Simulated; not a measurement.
# Electron transmission: BN in line between two Pb chains

The transmission of BN in line between two Pb chains, at zero bias (PBE). The grey steps count the channels that the perfect lead has open at each energy, the most that could pass. Spin–orbit coupling is left out, which changes the bands of Pb strongly. Both spins are treated alike.

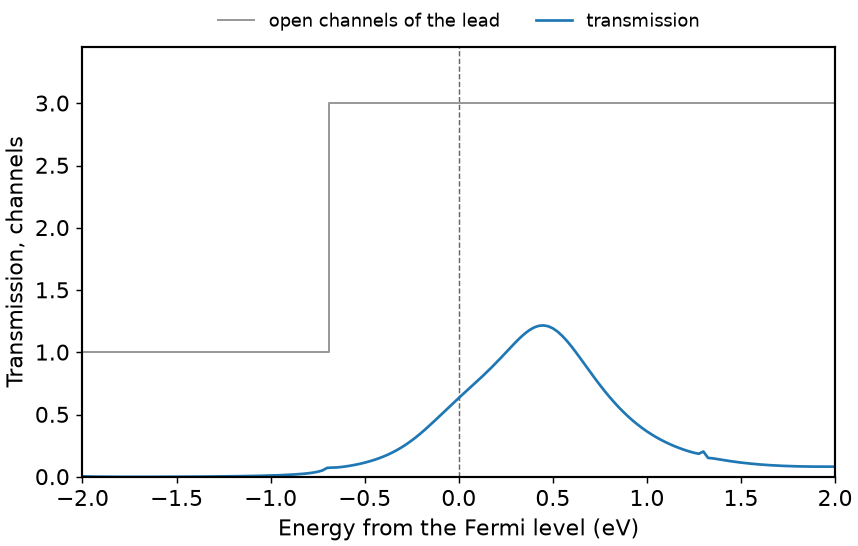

At the Fermi level the lead offers three channels for each spin, of which 0.633 gets through. That makes a conductance of 0.633 G₀ (G₀ = 2e²/h). The leads are straight, evenly spaced chains, which a free chain of such atoms needn't be. Between the leads the chain isn't straight: an atom stands 1.1 Å off the axis.

Values given without a source come from calculations.

Run time: 82 s on 4 threads of Intel Xeon Platinum 8375C at 2.90GHz (Ice Lake), shared host (SCF and transmission, PBE, BPb12N, 14 atoms, k-mesh 1×1×2, cutoff 420 eV).
